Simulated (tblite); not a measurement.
## Run report: C5H11BO2Si, geometry relaxation (part 1 of 2)

C5H11BO2Si, computed with GFN2-xTB geometry optimisation, gas phase (tblite 0.8.0).

It belongs to a series of runs on one base structure; here: H on Si replaced by COOH.

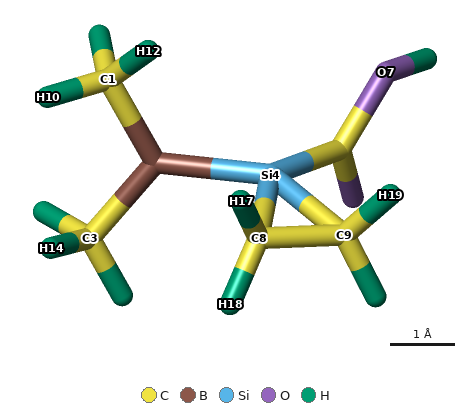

*The structure as given in the input (stick view, seen at a tilt; atoms are numbered from 1 in the order of the input).*

Bond lengths as drawn: B–C 1.59 to 1.61 Å, B–Si 1.86 Å, C–C 1.41 Å, C–H 1.09 to 1.13 Å, C–O 1.27 to 1.40 Å, C–Si 1.75 to 1.81 Å and H–O 1.02 Å.

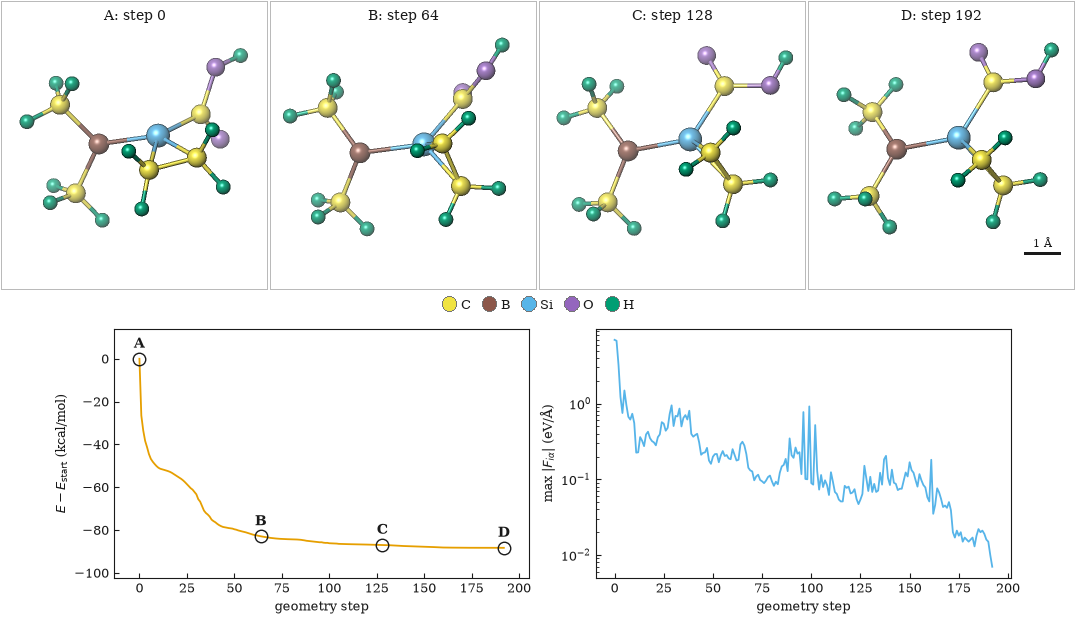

*Frames of the relaxation (ball-and-stick view, seen at a tilt) above the curves, on which the letters mark them (steps are counted from 0).*

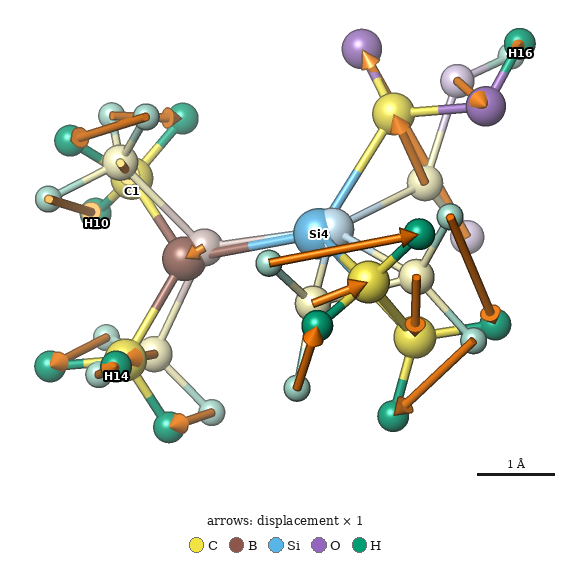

*Start (faint) and end (solid) with the displacements as orange arrows, at true length (ball-and-stick view, seen at a tilt). The two geometries are laid on each other by the best rigid fit.*

Over 192 geometry steps the energy falls by 88.3 kcal/mol. Largest force component: 6.9 eV/Å at the start, 0.007 eV/Å at the end. O6 moves most after the best rigid fit: 2.92 Å. Largest moves by element: O 2.92 Å, H 2.48 Å, C 1.24 Å, B 0.30 Å, Si 0.19 Å. Distances before and after: Si4–C5 1.754 → 1.909 Å, Si4–C8 1.800 → 1.918 Å, Si4–C9 1.812 → 1.919 Å, C8–C9 1.413 → 1.505 Å. Among the angles that change: C5–Si4–C8 144.2° → 108.3°, B2–Si4–C8 98.4° → 125.6°, B2–Si4–C9 143.1° → 125.4°. (Atoms are counted from 1 in the order of the input.)

The input that produced these results follows, with the program's output.

## Input file
```
{"job": {"kind": "relax", "xc": "GFN2-xTB", "basis": "xTB"}, "charge": 0, "multiplicity": 1}
C      1.874500     0.996400    -1.075700
B      1.067400     0.411200     0.166200
C      2.043600    -0.215600     1.284500
Si    -0.725000    -0.008600    -0.101900
C     -1.837500     1.187700     0.536100
O     -2.093800     1.324600     1.770100
O     -2.511500     2.076900    -0.312300
C     -0.530800    -1.752000    -0.504400
C     -1.878600    -1.395100    -0.275300
H      2.825000     0.454500    -1.194500
H      2.011500     2.084500    -0.903900
H      1.289000     0.778700    -1.997700
H      2.754500     0.591700     1.588300
H      2.671900    -0.961400     0.746100
H      1.492300    -0.631200     2.126200
H     -3.152500     2.763700     0.080700
H     -0.202600    -1.943700    -1.555400
H     -0.123000    -2.549800     0.180100
H     -2.562100    -1.326700    -1.157500
H     -2.417500    -1.875200     0.597400
```

The first line tells a small driver script what to run in tblite; the rest is the geometry in Å.

Run as:
```bash
OMP_NUM_THREADS=1 python <driver script> task.json out
```

## The program's output
```
step      E/eV     max force
  0    -739.81346    9.489
  1    -740.96345    6.921
  2    -741.26503    3.267
  3    -741.47536    1.381
  4    -741.60187    0.829
  5    -741.74242    1.514
  6    -741.83980    1.048
  7    -741.89760    0.695
  8    -741.94436    0.633
  9    -741.98687    0.862
 10    -742.02034    0.650
 11    -742.04133    0.268
 12    -742.05353    0.253
 13    -742.06363    0.403
 14    -742.07492    0.374
 15    -742.08751    0.300
 16    -742.10232    0.402
 17    -742.12147    0.427
 18    -742.14631    0.427
 19    -742.17357    0.359
 20    -742.19841    0.366
 21    -742.22110    0.355
 22    -742.24588    0.384
 23    -742.27642    0.507
 24    -742.31254    0.706
 25    -742.35188    0.632
 26    -742.39283    0.517
 27    -742.43403    0.525
 28    -742.46352    0.754
 29    -742.51137    1.191
 30    -742.55839    0.684
 31    -742.65730    0.846
 32    -742.70688    0.898
 33    -742.79672    1.102
 34    -742.88794    0.731
 35    -742.93627    0.704
 36    -742.96814    0.799
 37    -743.00918    0.765
 38    -743.07086    0.893
 39    -743.10083    0.456
 40    -743.12444    0.386
 41    -743.15642    0.449
 42    -743.18275    0.561
 43    -743.20297    0.346
 44    -743.21888    0.270
 45    -743.22661    0.268
 46    -743.23583    0.261
 47    -743.24155    0.300
 48    -743.24689    0.186
 49    -743.25271    0.169
 50    -743.26607    0.261
 51    -743.27458    0.266
 52    -743.28858    0.244
 53    -743.29994    0.240
 54    -743.30920    0.239
 55    -743.31866    0.284
 56    -743.32790    0.247
 57    -743.34057    0.242
 58    -743.35133    0.228
 59    -743.36581    0.232
 60    -743.37702    0.285
 61    -743.38529    0.222
 62    -743.39289    0.214
 63    -743.40124    0.213
 64    -743.40899    0.361
 65    -743.41577    0.341
 66    -743.42236    0.280
 67    -743.42672    0.216
 68    -743.43462    0.178
 69    -743.44064    0.165
 70    -743.44544    0.158
 71    -743.44932    0.128
 72    -743.45346    0.129
 73    -743.45723    0.128
 74    -743.45981    0.121
 75    -743.46196    0.101
 76    -743.46390    0.111
 77    -743.46579    0.120
 78    -743.46716    0.120
 79    -743.46817    0.114
 80    -743.46918    0.111
 81    -743.47035    0.115
 82    -743.47174    0.120
 83    -743.47358    0.117
 84    -743.47604    0.130
 85    -743.47940    0.161
 86    -743.48425    0.202
 87    -743.49130    0.252
 88    -743.49909    0.164
 89    -743.50313    0.491
 90    -743.50779    0.257
 91    -743.51128    0.244
 92    -743.51536    0.383
 93    -743.51936    0.305
 94    -743.52517    0.289
 95    -743.52967    0.129
 96    -743.52922    0.877
 97    -743.53800    0.114
 98    -743.54203    0.111
 99    -743.54124    1.049
100    -743.54914    0.118
101    -743.55095    0.092
102    -743.55215    0.599
103    -743.55457    0.175
104    -743.55617    0.100
105    -743.56173    0.124
106    -743.56321    0.102
107    -743.56502    0.106
108    -743.56605    0.085
109    -743.56710    0.062
110    -743.56769    0.127
111    -743.56835    0.097
112    -743.56931    0.070
113    -743.57041    0.067
114    -743.57130    0.058
115    -743.57204    0.057
116    -743.57285    0.064
117    -743.57367    0.100
118    -743.57455    0.092
119    -743.57537    0.090
120    -743.57626    0.071
121    -743.57723    0.068
122    -743.57827    0.089
123    -743.57924    0.068
124    -743.58015    0.061
125    -743.58099    0.070
126    -743.58180    0.067
127    -743.58243    0.174
128    -743.58335    0.113
129    -743.58438    0.071
130    -743.58736    0.166
131    -743.58842    0.077
132    -743.58991    0.095
133    -743.59173    0.084
134    -743.59288    0.090
135    -743.59483    0.140
136    -743.59823    0.114
137    -743.60052    0.222
138    -743.60363    0.217
139    -743.60514    0.153
140    -743.60640    0.085
141    -743.60744    0.141
142    -743.60844    0.095
143    -743.60928    0.094
144    -743.61045    0.085
145    -743.61163    0.090
146    -743.61298    0.094
147    -743.61419    0.114
148    -743.61539    0.135
149    -743.61645    0.123
150    -743.61738    0.179
151    -743.61855    0.142
152    -743.62024    0.134
153    -743.62242    0.113
154    -743.62468    0.107
155    -743.62688    0.136
156    -743.62906    0.102
157    -743.63124    0.097
158    -743.63338    0.103
159    -743.63490    0.063
160    -743.63566    0.058
161    -743.63579    0.194
162    -743.63644    0.036
163    -743.63683    0.053
164    -743.63761    0.092
165    -743.63821    0.079
166    -743.63875    0.056
167    -743.63935    0.049
168    -743.63995    0.050
169    -743.64019    0.045
170    -743.64042    0.053
171    -743.64057    0.041
172    -743.64069    0.024
173    -743.64077    0.017
174    -743.64085    0.021
175    -743.64091    0.019
176    -743.64097    0.020
177    -743.64101    0.019
178    -743.64106    0.021
179    -743.64111    0.020
180    -743.64117    0.018
181    -743.64123    0.017
182    -743.64129    0.017
183    -743.64136    0.016
184    -743.64143    0.021
185    -743.64153    0.027
186    -743.64163    0.022
187    -743.64175    0.023
188    -743.64187    0.022
189    -743.64197    0.018
190    -743.64204    0.016
191    -743.64208    0.012
192    -743.64211    0.008
```

## Trajectory as extended XYZ (Å, eV, eV/Å), 11 of the 193 frames kept, from step=0 to step=192
```
20
Properties=species:S:1:pos:R:3:forces:R:3 step=0 energy=-739.81346
C     1.8745    0.9964   -1.0757   -0.2280  -0.4440  -0.4680
B     1.0674    0.4112    0.1662    2.0370   0.2410   0.4690
C     2.0436   -0.2156    1.2845    0.2530   0.5020  -0.8470
Si   -0.7250   -0.0086   -0.1019    2.6240   1.1870   1.1550
C    -1.8375    1.1877    0.5361   -5.3420   6.5700   4.2820
O    -2.0938    1.3246    1.7701    0.9970  -0.8920  -3.2720
O    -2.5115    2.0769   -0.3123   -0.2750   0.1140   0.3340
C    -0.5308   -1.7520   -0.5044    5.4260  -5.1420  -2.2500
C    -1.8786   -1.3951   -0.2753   -6.9460  -0.8290   0.6290
H     2.8250    0.4545   -1.1945   -0.1210   0.7400   0.0030
H     2.0115    2.0845   -0.9039    0.1170  -0.8040  -0.5940
H     1.2890    0.7787   -1.9977    0.5790   0.7550   0.3950
H     2.7545    0.5917    1.5883   -0.6190  -0.7910   0.1150
H     2.6719   -0.9614    0.7461   -0.4430   0.2330   0.8300
H     1.4923   -0.6312    2.1262    0.5850  -0.0270  -0.0400
H    -3.1525    2.7637    0.0807    1.1560  -1.4540  -0.0570
H    -0.2026   -1.9437   -1.5554   -0.4380  -0.5720   0.7160
H    -0.1230   -2.5498    0.1801   -0.1270   0.8720  -0.8750
H    -2.5621   -1.3267   -1.1575    0.2850  -0.5940   0.6280
H    -2.4175   -1.8752    0.5974    0.4800   0.3340  -1.1510
20
Properties=species:S:1:pos:R:3:forces:R:3 step=19 energy=-742.17357
C     1.8812    0.9663   -1.0686   -0.1230   0.0240   0.0800
B     1.1495    0.2904    0.1839    0.2390  -0.1120  -0.0660
C     2.1185   -0.2756    1.3000    0.0040   0.0000   0.1010
Si   -0.7587   -0.0197    0.1237    0.1550   0.2900   0.0660
C    -1.9898    1.4957    0.5154   -0.2680  -0.0270   0.2370
O    -2.1935    1.6535    1.7055    0.1980   0.0530  -0.1910
O    -2.6705    2.2205   -0.3835    0.0960   0.0740  -0.3200
C    -0.4813   -1.8170   -0.7044   -0.1360   0.0900  -0.0540
C    -1.8766   -1.5112   -0.1486   -0.0690  -0.0390  -0.0140
H     2.8888    0.5768   -1.2509   -0.2700   0.0850   0.0860
H     1.9890    2.0383   -0.8830    0.0180  -0.0790  -0.0650
H     1.3058    0.8669   -1.9879    0.1010   0.0550   0.0000
H     2.7819    0.5292    1.6278   -0.0780  -0.0750   0.0380
H     2.7891   -1.0591    0.9432   -0.1250   0.0340  -0.0420
H     1.5943   -0.6545    2.1726    0.1050  -0.0480   0.0710
H    -3.2700    2.8717    0.0377    0.1700  -0.2690   0.0240
H    -0.4545   -2.1706   -1.7271    0.1860   0.1030  -0.0400
H     0.0469   -2.4779   -0.0274    0.2300  -0.0220  -0.2260
H    -2.5512   -1.2912   -0.9706   -0.3080  -0.1120   0.1250
H    -2.3040   -2.2218    0.5391   -0.1240  -0.0280   0.1900
20
Properties=species:S:1:pos:R:3:forces:R:3 step=38 energy=-743.07086
C     1.7494    1.0120   -0.7866   -0.0480  -0.1020   0.0960
B     1.1489    0.1926    0.4362   -0.1400   0.2050   0.0060
C     2.1662   -0.4466    1.4503   -0.1210  -0.0450  -0.0130
Si   -0.8051   -0.0687    0.3162    0.4550   0.0390  -0.1070
C    -1.8518    1.5421    0.2574   -0.0650   0.3340   0.2900
O    -1.8236    2.2977    1.2154   -0.1590  -0.3520  -0.8050
O    -2.5466    1.8140   -0.8622    0.1000  -0.0360   0.4260
C    -0.8433   -1.4255   -1.0287   -0.2250  -0.2930  -0.0890
C    -1.7269   -1.7308    0.2085    0.1680  -0.1150  -0.2500
H     2.7671    0.7255   -1.0553   -0.0720   0.0640   0.0650
H     1.7754    2.0785   -0.5470   -0.0430  -0.1100  -0.0740
H     1.1183    0.8879   -1.6666    0.1490   0.1980  -0.0280
H     2.8707    0.2937    1.8209    0.0320   0.0970  -0.0010
H     2.7808   -1.1909    0.9476    0.0100  -0.0770  -0.0270
H     1.7087   -0.9204    2.3092   -0.0260  -0.1150   0.1300
H    -3.0459    2.6499   -0.7837    0.1240  -0.1100   0.0440
H    -1.3295   -1.3281   -2.0030    0.0350  -0.1050   0.4720
H     0.0652   -2.0399   -1.1028   -0.5250   0.2690   0.0010
H    -2.8079   -1.7832    0.0332    0.5360   0.0850   0.0890
H    -1.3752   -2.5491    0.8380   -0.1860   0.1700  -0.2250
```

Run time: the GFN2-xTB geometry optimisation behind this (20 atoms in its input) took 3.2 s on one thread of Arm Neoverse N1, with a peak memory of 0.18 GiB. The host was shared with other jobs.
